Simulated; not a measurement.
**Br on Pt(111): change of the work function**

How does Br on the fcc site change the work function of Pt(111) as the layer fills?

Calculated with an electronic-structure code; plane-wave DFT, PBE, built-in PAW.

## 1. Set-up

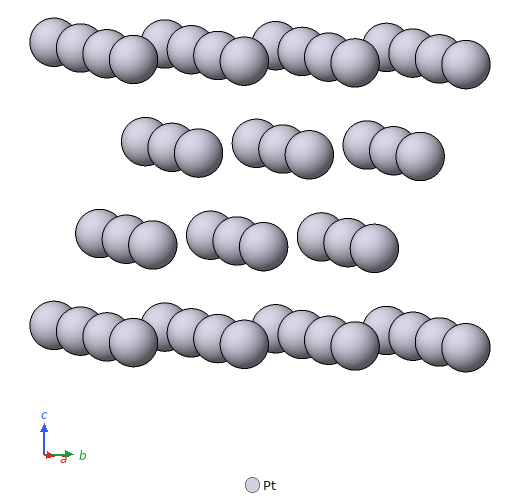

Start, viewed from the side, with the c axis up; platinum light grey. 3×3×1 cells are drawn. Some periodic images of atoms are drawn too.

The cell holds 4 atoms: 4 Pt. Cell: a = 2.772 Å, b = 2.772 Å, c = 24.790 Å, α = 90.0°, β = 90.0°, γ = 60.0°. Vacuum lies along c.

## 2. The clean slab

The bare slab comes first, as the zero from which every change is counted. The two lowest layers are held at bulk places and the upper ones relax. The dipole correction removes the false field that a one-sided slab makes across the periodic vacuum, so each face gets a flat vacuum level of its own.

Contents of input.yaml:

```yaml
crystal:
  lattice:
    - [2.7718585823, 0.0, 0.0]
    - [1.3859292911, 2.4004999479, 0.0]
    - [0.0, 0.0, 24.7896391657]
  atoms:
    - { symbol: Pt, position: [0.0, 0.0, 0.3630549013] }
    - { symbol: Pt, position: [0.3333333333, 0.3333333333, 0.4543516338] }
    - { symbol: Pt, position: [0.6666666667, 0.6666666667, 0.5456483662] }
    - { symbol: Pt, position: [0.0, 0.0, 0.6369450987] }
kpoints:
  mp_grid: { grid: [12, 12, 1] }
hamiltonian:
  xc: pbe
scf:
  occupations: { method: fermi_dirac, width: 0.1 }
  convergence: { dr2_threshold: 1.0e-08 }
efield:
  axis: 3
  dipole_correction: true
  ramp_position: 0.97
  ramp_width: 0.06
relax:
  f_tol: 0.02
  max_steps: 60
  constraints: [{ sites: [0, 1] }]
output:
  write_potential: true
  write_density: true
  volumetric_format: npy
```

Started as:

```sh
dft run input.yaml --threads 4 --pin off --max-ram 6144MiB --backend cpu --events-out ev --progress --plain --runs-dir out
```

Numbers of over 12 decimals in the logs are rounded to 6 here.

The log of the run:

```text
Engine: dft, aarch64-unknown-linux-gnu
Pseudopotentials: kind: paw
Pseudopotential: Pt, paw, valence charge 18, recommended cutoff 420 eV (normal), Pt.paw
Functional definition: PBE
  parameter kappa = 0.804
  parameter beta = 0.066725
  exchange = pbe_x(kappa = kappa, mu = beta*pi^2/3)
  correlation = pbe_c(beta = beta)
Crystal: 4 atoms, lattice volume = 164.946 Å³
Basis set: ecut = 420 eV, 3263 PW (Γ), exchange–correlation on 40×40×360 points (8 copies of the dense FFT grid, shifted against one another)
Bands: 44, of which v1, the nominal top of the filled ones, is band 36 counted from 1 (35 counted from 0)
Symmetry: 6 space group operations
k-points: 19 of 144 (time reversal used)
Non-local potential: Pt, projectors of the file, l = 0: 3, l = 1: 2, l = 2: 2, l = 3: 1
PAW form: soft (Blöchl's): semilocal exchange-correlation on the pseudo side does not see the compensation charge
PAW one-centre angular grid: Pt, 590 points (default); XC on 64 Gauss nodes
Initial density: superposition of atomic densities (neutral atoms: chi_scale 0, normalization atom), corrected by the library's trained network
Initial wavefunctions: pseudopotential atomic-orbital guess
Functional: x = pbe(κ = 0.804, μ = 0.219515), c = pbe(β = 0.066725)
SCF iter   1: F=—  HF=-50090.991717 eV  |F-HF|=—  |Δ(HF+E_count)|=         —  Δρ=5.75e-3  dr2=3.09e-1  ethr=1.77e-3  p=-0.000 e·Å  D=-7.16e-15 V/Å  ΔV_dip=0.00 eV  dr2_dipole=3.81e-7  V_vac-E_F(+/−)=5.23/5.23 eV  ⟨swp⟩=8.8  Hψ=3876  notcnv=0  defer=3
efield: sawtooth ramp at fractional position 0.9700 (set: `efield.ramp_position`, or a place that a band, a saddle search or an elastic batch's reference lends), width 0.0600; the density the first Hamiltonian is built on has a dipole p = -0.000 e·Å; the dipole correction subtracts the counter field D = -7.16e-15 V/Å, which shifts the + side's vacuum level by +0.00 eV against the − side's; the planar-averaged density in the ramp window peaks in size at 7.4e-6 e/Å³
preconditioner: auto → LDOS  [metal: Δε(μ)=0.021 eV  Ē_g=7.789 eV  σ=0.100 eV  W_gap=0.05  n_scr=18 (ndim 8)  ℏωp=18.3 eV  f_vac=0.582  D(μ)=6.47/eV (n_scr^D=38)  β→1.0]
SCF iter   2: F=—  HF=-50090.990107 eV  |F-HF|=—  |Δ(HF+E_count)|=   1.61e-3  Δρ=3.29e-3  dr2=3.42e-2  ethr=4.29e-4  p=-0.000 e·Å  D=-9.35e-6 V/Å  ΔV_dip=0.00 eV  dr2_dipole=9.86e-8  V_vac-E_F(+/−)=5.71/5.71 eV  ⟨swp⟩=2.5  Hψ=1067  notcnv=0  defer=17
SCF iter   3: F=—  HF=-50090.987451 eV  |F-HF|=—  |Δ(HF+E_count)|=   2.66e-3  Δρ=1.41e-3  dr2=2.98e-2  ethr=4.75e-5  p=0.000 e·Å  D=7.74e-6 V/Å  ΔV_dip=-0.00 eV  dr2_dipole=2.74e-8  V_vac-E_F(+/−)=5.60/5.60 eV  ⟨swp⟩=2.6  Hψ=1528  notcnv=0  defer=17
SCF iter   4: F=—  HF=-50090.985231 eV  |F-HF|=—  |Δ(HF+E_count)|=   2.22e-3  Δρ=6.04e-4  dr2=1.66e-3  ethr=4.14e-5  p=-0.000 e·Å  D=-5.42e-7 V/Å  ΔV_dip=0.00 eV  dr2_dipole=8.19e-11  V_vac-E_F(+/−)=5.69/5.69 eV  ⟨swp⟩=2.1  Hψ=1183  notcnv=0  defer=17
SCF iter   5: F=—  HF=-50090.985131 eV  |F-HF|=—  |Δ(HF+E_count)|=   9.99e-5  Δρ=2.71e-4  dr2=8.45e-5  ethr=2.30e-6  p=-0.000 e·Å  D=-3.79e-7 V/Å  ΔV_dip=0.00 eV  dr2_dipole=9.28e-10  V_vac-E_F(+/−)=5.68/5.68 eV  ⟨swp⟩=2.7  Hψ=1289  notcnv=0  defer=17
SCF iter   6: F=—  HF=-50090.985171 eV  |F-HF|=—  |Δ(HF+E_count)|=   3.93e-5  Δρ=4.16e-5  dr2=6.87e-6  ethr=1.17e-7  p=-0.000 e·Å  D=-3.54e-7 V/Å  ΔV_dip=0.00 eV  dr2_dipole=4.43e-10  V_vac-E_F(+/−)=5.66/5.66 eV  ⟨swp⟩=2.3  Hψ=1282  notcnv=0  defer=17
SCF iter   7: F=—  HF=-50090.985173 eV  |F-HF|=—  |Δ(HF+E_count)|=   2.44e-6  Δρ=1.19e-5  dr2=1.39e-7  ethr=9.55e-9  p=-0.000 e·Å  D=-4.82e-8 V/Å  ΔV_dip=0.00 eV  dr2_dipole=7.88e-11  V_vac-E_F(+/−)=5.66/5.66 eV  ⟨swp⟩=2.1  Hψ=1241  notcnv=0  defer=15
SCF iter   8: F=-50090.985173 eV  HF=-50090.985173 eV  |F-HF|=5.50e-8  |Δ(HF+E_count)|=   2.84e-7  Δρ=3.95e-6  dr2=8.82e-9  ethr=1.39e-11  p=-0.000 e·Å  D=-4.02e-9 V/Å  ΔV_dip=0.00 eV  dr2_dipole=1.66e-11  V_vac-E_F(+/−)=5.66/5.66 eV  ⟨swp⟩=8.5  Hψ=6833  notcnv=0
SCF 1 converged in 8 iterations: F = -50090.985173 eV  dr2 = 8.82e-9
  greatest PAW one-centre occupation: 1.000 electrons in one spin orbital (limit 2), on the Pt atom at site 2 (counted from 0), in its partial waves of l = 0
relax step   1: F+E_penalty+E_count = -50090.98517332 eV  Δ(F+E_penalty+E_count) = +0.000e0 eV  max|allowed force component| = 4.882e-1 eV/Å  Δτ_max = 0.0000 Å  (8 SCF iters, accepted)
Initial density: handed on by an earlier stage of this run
Initial wavefunctions: those handed on with the density
iter 1 solved again at ethr=6.41e-4 eV; its pass at ethr=3.10e-3 eV (dr2=4.62e-1 eV) is discarded
SCF iter   1: F=—  HF=-50091.029102 eV  |F-HF|=—  |Δ(HF+E_count)|=         —  Δρ=1.16e-2  dr2=4.80e-1  ethr=6.41e-4  p=0.000 e·Å  D=2.66e-7 V/Å  ΔV_dip=-0.00 eV  dr2_dipole=1.45e-1  V_vac-E_F(+/−)=5.71/5.71 eV  ⟨swp⟩=1.3  Hψ=3370  notcnv=0  defer=8
efield: sawtooth ramp at fractional position 0.9700 (set: `efield.ramp_position`, or a place that a band, a saddle search or an elastic batch's reference lends), width 0.0600; the density the first Hamiltonian is built on has a dipole p = 0.000 e·Å; the dipole correction subtracts the counter field D = 2.66e-7 V/Å, which shifts the + side's vacuum level by -0.00 eV against the − side's; the planar-averaged density in the ramp window peaks in size at 3.0e-6 e/Å³
preconditioner: auto → LDOS  [metal: Δε(μ)=0.019 eV  Ē_g=7.721 eV  σ=0.100 eV  W_gap=0.05  n_scr=18 (ndim 8)  ℏωp=18.3 eV  f_vac=0.575  D(μ)=6.64/eV (n_scr^D=50)  β→1.0]
SCF iter   2: F=—  HF=-50091.023855 eV  |F-HF|=—  |Δ(HF+E_count)|=   5.25e-3  Δρ=5.67e-3  dr2=1.45e-1  ethr=6.41e-4  p=0.004 e·Å  D=4.87e-3 V/Å  ΔV_dip=-0.12 eV  dr2_dipole=2.41e-2  V_vac-E_F(+/−)=5.55/5.67 eV  ⟨swp⟩=2.2  Hψ=1413  notcnv=0  defer=8
SCF iter   3: F=—  HF=-50091.004025 eV  |F-HF|=—  |Δ(HF+E_count)|=   1.98e-2  Δρ=2.86e-3  dr2=4.20e-2  ethr=2.02e-4  p=-0.007 e·Å  D=-7.20e-3 V/Å  ΔV_dip=0.18 eV  dr2_dipole=8.42e-5  V_vac-E_F(+/−)=5.86/5.68 eV  ⟨swp⟩=2.5  Hψ=1442  notcnv=0  defer=8
SCF iter   4: F=—  HF=-50090.997106 eV  |F-HF|=—  |Δ(HF+E_count)|=   6.92e-3  Δρ=9.64e-4  dr2=2.01e-3  ethr=5.84e-5  p=-0.003 e·Å  D=-3.38e-3 V/Å  ΔV_dip=0.08 eV  dr2_dipole=4.64e-5  V_vac-E_F(+/−)=5.76/5.68 eV  ⟨swp⟩=2.2  Hψ=1278  notcnv=0  defer=9
SCF iter   5: F=—  HF=-50090.996569 eV  |F-HF|=—  |Δ(HF+E_count)|=   5.37e-4  Δρ=2.91e-4  dr2=3.62e-4  ethr=2.79e-6  p=-0.003 e·Å  D=-2.80e-3 V/Å  ΔV_dip=0.07 eV  dr2_dipole=2.93e-5  V_vac-E_F(+/−)=5.74/5.68 eV  ⟨swp⟩=2.4  Hψ=1502  notcnv=0  defer=14
[...]
SCF iter   5: F=—  HF=-50091.007549 eV  |F-HF|=—  |Δ(HF+E_count)|=   1.10e-4  Δρ=1.80e-4  dr2=2.14e-4  ethr=1.16e-6  p=-0.001 e·Å  D=-7.97e-4 V/Å  ΔV_dip=0.02 eV  dr2_dipole=3.83e-6  V_vac-E_F(+/−)=5.69/5.67 eV  ⟨swp⟩=3.1  Hψ=1402  notcnv=0  defer=18
SCF iter   6: F=—  HF=-50091.007549 eV  |F-HF|=—  |Δ(HF+E_count)|=   5.92e-7  Δρ=9.20e-5  dr2=5.87e-5  ethr=2.97e-7  p=-0.001 e·Å  D=-1.00e-3 V/Å  ΔV_dip=0.02 eV  dr2_dipole=6.29e-8  V_vac-E_F(+/−)=5.70/5.67 eV  ⟨swp⟩=1.1  Hψ=836  notcnv=0  defer=18
SCF iter   7: F=—  HF=-50091.007553 eV  |F-HF|=—  |Δ(HF+E_count)|=   3.98e-6  Δρ=3.49e-5  dr2=1.06e-5  ethr=8.15e-8  p=-0.001 e·Å  D=-1.10e-3 V/Å  ΔV_dip=0.03 eV  dr2_dipole=8.91e-8  V_vac-E_F(+/−)=5.70/5.67 eV  ⟨swp⟩=1.2  Hψ=849  notcnv=0  defer=18
SCF iter   8: F=—  HF=-50091.007553 eV  |F-HF|=—  |Δ(HF+E_count)|=  6.48e-10  Δρ=1.21e-5  dr2=9.30e-7  ethr=1.47e-8  p=-0.001 e·Å  D=-1.07e-3 V/Å  ΔV_dip=0.03 eV  dr2_dipole=4.14e-9  V_vac-E_F(+/−)=5.70/5.67 eV  ⟨swp⟩=1.3  Hψ=862  notcnv=0  defer=18
SCF iter   9: F=—  HF=-50091.007565 eV  |F-HF|=—  |Δ(HF+E_count)|=   1.21e-5  Δρ=4.45e-6  dr2=4.81e-8  ethr=1.29e-9  p=-0.001 e·Å  D=-1.05e-3 V/Å  ΔV_dip=0.03 eV  dr2_dipole=1.78e-11  V_vac-E_F(+/−)=5.70/5.67 eV  ⟨swp⟩=2.0  Hψ=1206  notcnv=0  defer=17
SCF iter  10: F=-50091.007565 eV  HF=-50091.007565 eV  |F-HF|=8.45e-9  |Δ(HF+E_count)|=   3.09e-8  Δρ=1.25e-6  dr2=6.43e-9  ethr=1.39e-11  p=-0.001 e·Å  D=-1.05e-3 V/Å  ΔV_dip=0.03 eV  dr2_dipole=6.79e-10  V_vac-E_F(+/−)=5.70/5.67 eV  ⟨swp⟩=10.8  Hψ=6134  notcnv=0
SCF 3 converged in 10 iterations: F = -50091.007565 eV  dr2 = 6.43e-9
relax step   3: F+E_penalty+E_count = -50091.00756550 eV  Δ(F+E_penalty+E_count) = -1.103e-2 eV  max|allowed force component| = 7.115e-2 eV/Å  Δτ_max = 0.0918 Å  (10 SCF iters, accepted)
SCF iter   1: F=—  HF=-50091.008207 eV  |F-HF|=—  |Δ(HF+E_count)|=         —  Δρ=8.74e-4  dr2=5.06e-3  ethr=8.17e-5  p=-0.001 e·Å  D=-1.05e-3 V/Å  ΔV_dip=0.03 eV  dr2_dipole=1.69e-3  V_vac-E_F(+/−)=5.70/5.68 eV  ⟨swp⟩=2.1  Hψ=1462  notcnv=0  defer=18
efield: sawtooth ramp at fractional position 0.9700 (set: `efield.ramp_position`, or a place that a band, a saddle search or an elastic batch's reference lends), width 0.0600; the density the first Hamiltonian is built on has a dipole p = -0.001 e·Å; the dipole correction subtracts the counter field D = -1.05e-3 V/Å, which shifts the + side's vacuum level by +0.03 eV against the − side's; the planar-averaged density in the ramp window peaks in size at 2.0e-6 e/Å³
preconditioner: auto → LDOS  [metal: Δε(μ)=0.023 eV  Ē_g=7.759 eV  σ=0.100 eV  W_gap=0.06  n_scr=18 (ndim 8)  ℏωp=18.3 eV  f_vac=0.578  D(μ)=6.69/eV (n_scr^D=50)  β→1.0]
SCF iter   2: F=—  HF=-50091.008118 eV  |F-HF|=—  |Δ(HF+E_count)|=   8.90e-5  Δρ=3.88e-4  dr2=1.13e-3  ethr=7.03e-6  p=-0.001 e·Å  D=-6.34e-4 V/Å  ΔV_dip=0.02 eV  dr2_dipole=3.13e-4  V_vac-E_F(+/−)=5.69/5.67 eV  ⟨swp⟩=2.1  Hψ=1263  notcnv=0  defer=18
SCF iter   3: F=—  HF=-50091.008031 eV  |F-HF|=—  |Δ(HF+E_count)|=   8.73e-5  Δρ=2.54e-4  dr2=3.19e-4  ethr=1.57e-6  p=-0.002 e·Å  D=-1.78e-3 V/Å  ΔV_dip=0.04 eV  dr2_dipole=1.14e-6  V_vac-E_F(+/−)=5.72/5.67 eV  ⟨swp⟩=2.1  Hψ=1334  notcnv=0  defer=18
SCF iter   4: F=—  HF=-50091.007980 eV  |F-HF|=—  |Δ(HF+E_count)|=   5.11e-5  Δρ=5.52e-5  dr2=1.73e-5  ethr=4.43e-7  p=-0.001 e·Å  D=-1.25e-3 V/Å  ΔV_dip=0.03 eV  dr2_dipole=8.32e-7  V_vac-E_F(+/−)=5.70/5.67 eV  ⟨swp⟩=2.6  Hψ=1384  notcnv=0  defer=18
SCF iter   5: F=—  HF=-50091.007963 eV  |F-HF|=—  |Δ(HF+E_count)|=   1.72e-5  Δρ=2.60e-5  dr2=4.55e-6  ethr=2.40e-8  p=-0.001 e·Å  D=-1.28e-3 V/Å  ΔV_dip=0.03 eV  dr2_dipole=1.21e-7  V_vac-E_F(+/−)=5.70/5.67 eV  ⟨swp⟩=2.7  Hψ=1356  notcnv=0  defer=18
SCF iter   6: F=—  HF=-50091.007983 eV  |F-HF|=—  |Δ(HF+E_count)|=   2.01e-5  Δρ=1.36e-5  dr2=1.33e-6  ethr=6.32e-9  p=-0.001 e·Å  D=-1.27e-3 V/Å  ΔV_dip=0.03 eV  dr2_dipole=2.87e-9  V_vac-E_F(+/−)=5.70/5.67 eV  ⟨swp⟩=1.2  Hψ=826  notcnv=0  defer=18
SCF iter   7: F=—  HF=-50091.007983 eV  |F-HF|=—  |Δ(HF+E_count)|=   1.03e-7  Δρ=5.23e-6  dr2=2.29e-7  ethr=1.84e-9  p=-0.001 e·Å  D=-1.26e-3 V/Å  ΔV_dip=0.03 eV  dr2_dipole=3.63e-9  V_vac-E_F(+/−)=5.70/5.67 eV  ⟨swp⟩=1.2  Hψ=830  notcnv=0  defer=18
SCF iter   8: F=—  HF=-50091.007983 eV  |F-HF|=—  |Δ(HF+E_count)|=   2.14e-8  Δρ=1.98e-6  dr2=1.76e-8  ethr=3.18e-10  p=-0.001 e·Å  D=-1.27e-3 V/Å  ΔV_dip=0.03 eV  dr2_dipole=2.54e-10  V_vac-E_F(+/−)=5.70/5.67 eV  ⟨swp⟩=1.3  Hψ=909  notcnv=0  defer=18
SCF iter   9: F=-50091.007983 eV  HF=-50091.007983 eV  |F-HF|=3.31e-9  |Δ(HF+E_count)|=   1.66e-8  Δρ=5.77e-7  dr2=7.83e-10  ethr=1.39e-11  p=-0.001 e·Å  D=-1.27e-3 V/Å  ΔV_dip=0.03 eV  dr2_dipole=2.51e-12  V_vac-E_F(+/−)=5.70/5.67 eV  ⟨swp⟩=9.9  Hψ=5733  notcnv=0
SCF 4 converged in 9 iterations: F = -50091.007983 eV  dr2 = 7.83e-10
relax step   4: F+E_penalty+E_count = -50091.00798290 eV  Δ(F+E_penalty+E_count) = -4.174e-4 eV  max|allowed force component| = 3.489e-4 eV/Å  Δτ_max = 0.0131 Å  (9 SCF iters, accepted)
NSCF: frozen V_eff on 19 k-points
the band table was solved once a step of the walk had ended and its energy, with any forces and stress, was formed, with the checks that follow a solve (4587 applications of the Hamiltonian). They found nothing against the state; the energy, forces and stress were not computed again (output.eigenvalues in the input reference)
SCF converged after 9 iterations
Free energy (F): -50091.007983 eV
Harris-Foulkes:  -50091.007983 eV  (|F-HF|=3.31e-9)
Internal energy: -50090.790083 eV  (E = F + TS)
E sigma→0 (E₀):  -50090.899033 eV
Entropy (-TS):   -0.217900 eV (-54.475 meV/atom)
Fermi energy:    4.900471 eV
Dipole field:    D = -0.001268 V/Å  (p = -0.001156 e·Å, saw-weighted, corrected)
Work function:   Φ+ = 5.7030 eV   Φ− = 5.6716 eV
Levels:          The Fermi level and band energies are counted from a zero that moves with the ramp; work functions are not
--- Per-component energies (eV) ---
  E_band       = -1818.910559
  E_kinetic    = 2546.761399
  E_local      = -123966.042102  (includes V_loc(G=0)·N_el)
  E_nonlocal   = 800.189997
  E_hartree    = 60581.100929
  E_xc         = -1044.614578
  E_vxc        = -1207.827317  (∫ρ·V_xc dr)
  E_paw        = -37816.082999  (= ΣΔE_a)
  E_vpaw       = -1154.195294  (= ΣTr[D̂ρ^β])
  E_aug_tail   = 0.000812  (compensation charges beyond the density's cutoff)
  E_efield     = 0.000001  (sawtooth field / dipole correction)
  E_vefield    = 0.003640  (∫n·V_field dr)
  E_ewald      = 48807.896459
  E_smearing   = -0.217900  (= −TS)
  E_closure    = -0.000000  (closes the sum)
  Σ components = -50091.007983   (vs F -50091.007983, Δ=0.00e0)
--- Forces (eV/Å), atoms counted from 1 ---
  atom   1  Pt    -0.00000000    -0.00000000    -0.48014122
  atom   2  Pt     0.00000000    -0.00000000     0.47992545
  atom   3  Pt    -0.00000000    -0.00000000     0.00034885
  atom   4  Pt    -0.00000000     0.00000000    -0.00014217
  max |Σ_I F_I| component: 9.09e-6 eV/Å
--- Band table (eV; the first three rows and the last of 19) ---
  k-point 0: bands = [... 32 lower, 3.3721, 3.7295, 3.7295, 4.4538, 4.4538, 4.4677, 4.8736, 4.8736, ... 4 higher]
  k-point 1: bands = [... 32 lower, 3.2564, 3.5694, 3.7370, 3.8498, 4.2372, 4.4477, 4.8839, 5.4119, ... 4 higher]
  k-point 2: bands = [... 32 lower, 3.0456, 3.1540, 3.4980, 3.7132, 4.4250, 4.6025, 4.9064, 6.3631, ... 4 higher]
  k-point 18: bands = [... 32 lower, 4.2535, 4.5924, 4.6084, 4.6216, 9.8513, 9.8824, 9.8903, 10.6257, ... 4 higher]
--- Relaxed structure (4 steps of the walk, 4 accepted, 0 SCFs on fresh bases) ---
  F+E_penalty+E_count = -50091.00798290 eV   max|allowed force component| = 3.489e-4 eV/Å
  atoms:
    - { symbol: Pt, position: [0.0, 0.0, 0.363055] }
    - { symbol: Pt, position: [0.333333, 0.333333, 0.454352] }
    - { symbol: Pt, position: [0.666667, 0.666667, 0.547405] }
    - { symbol: Pt, position: [1.7860744536953496e-18, -8.930372268476717e-19, 0.641619] }
```

The job ended after 16 s (4 threads of Arm Neoverse V2, shared host; peak memory 0.46 GiB).

Relaxation path:

```
step  energy less that of the first step (eV)  largest force component (eV/Å)
   1                                   0.0000                          0.4882
   2                                  -0.0114                          0.3306
   3                                  -0.0224                          0.0711
   4                                  -0.0228                          0.0003
```

The run keeps the 6 symmetry operations that it works with, so distortions that break them were not tested.

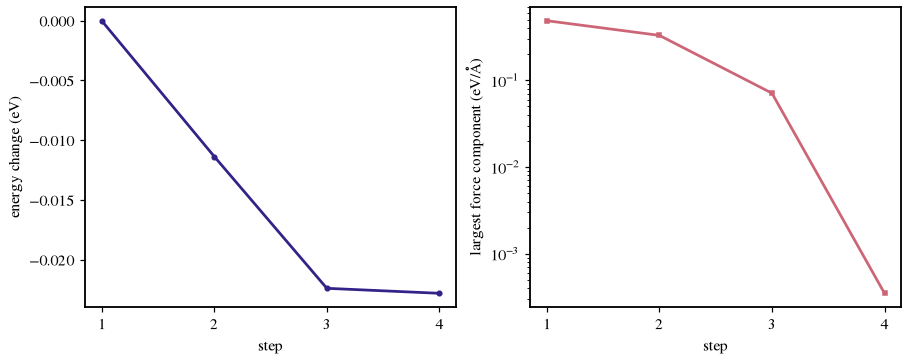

Energy and largest force along the relaxation.

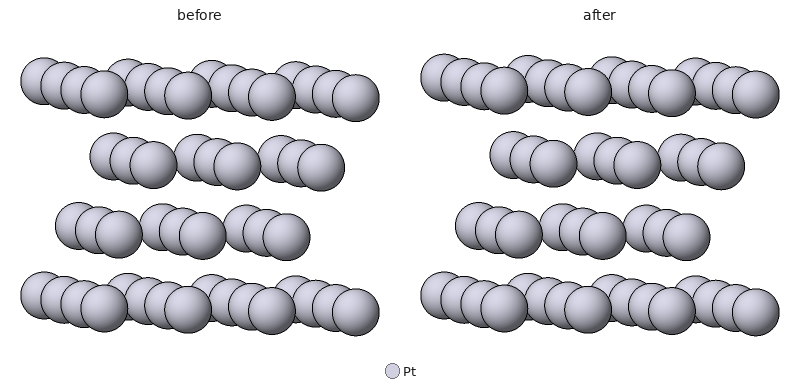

The structure before and after the relaxation, drawn at the same scale.

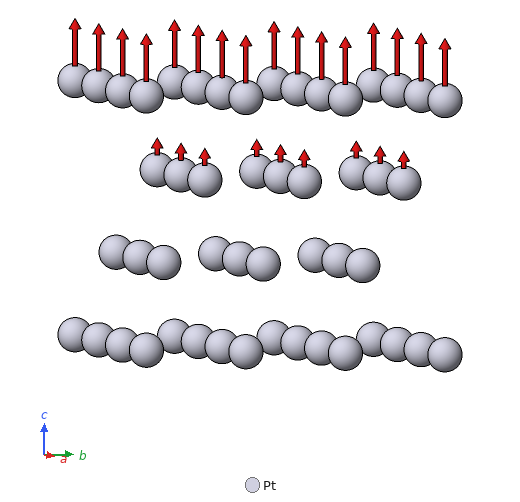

Displacements in the relaxation, exaggerated; the longest in the cell stands for 0.12 Å. 3×3×1 cells are drawn. Some periodic images of atoms are drawn too.

The atoms that moved most (Å):

```csv
atom,dx,dy,dz,length
Pt4,0.000,0.000,0.116,0.116
Pt3,0.000,0.000,0.044,0.044
```

Numbers from this step:

* energy at zero smearing: -50090.8990 eV
* work function, upper face: 5.703 eV
* work function, lower face: 5.672 eV
* dipole along the normal: -0.001156 e·Å
* step between the vacuum levels: 0.03143 eV

Running mean over 2.263 Å of the planar mean; the ramp of the sawtooth is left out. Table of electron's electrostatic potential energy less the Fermi level by z:

```csv
z (Å),electron's electrostatic potential energy less the Fermi level (eV)
4,5.67
6,5.61
8,-4.97
10,-12.1
12,-11.8
14,-11.8
16,-11.3
18,4.90
20,5.70
```

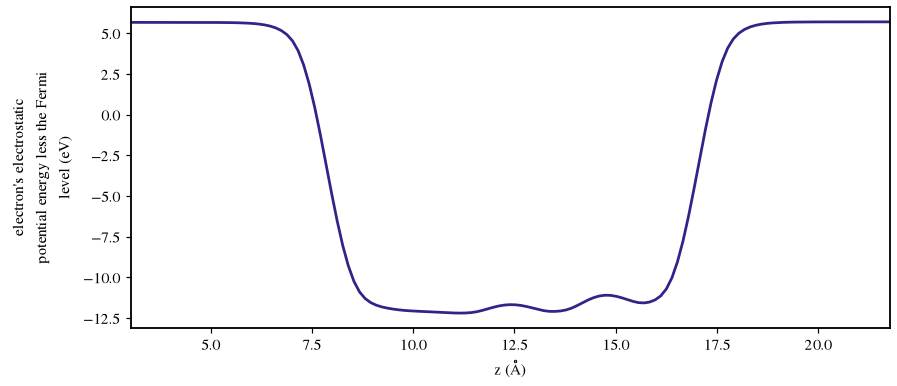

Electron's electrostatic potential energy less the Fermi level, plotted against z.

The relaxation took 4 steps and lowered the energy by 0.023 eV; the largest force on the free atoms ends at 3.5e-4 eV/Å.

The work function of the upper face is 5.70 eV.

(Part 1 of 3 ends here.)

[Logs are printed without paths, hosts, clocks, repeated set-up lines and the standing remarks that a program may print on its own settings, such as how far it seeks lower states.]

[Hosts, paths, dates, database ids (printed as entryN), source tags and the programs' standing remarks are cut or masked in the printed files.]

[Maps of the electrostatic potential energy from the program leave out the sawtooth potential of an applied field or a dipole correction, so their vacuum need not be flat; planar profiles and work functions include it.]
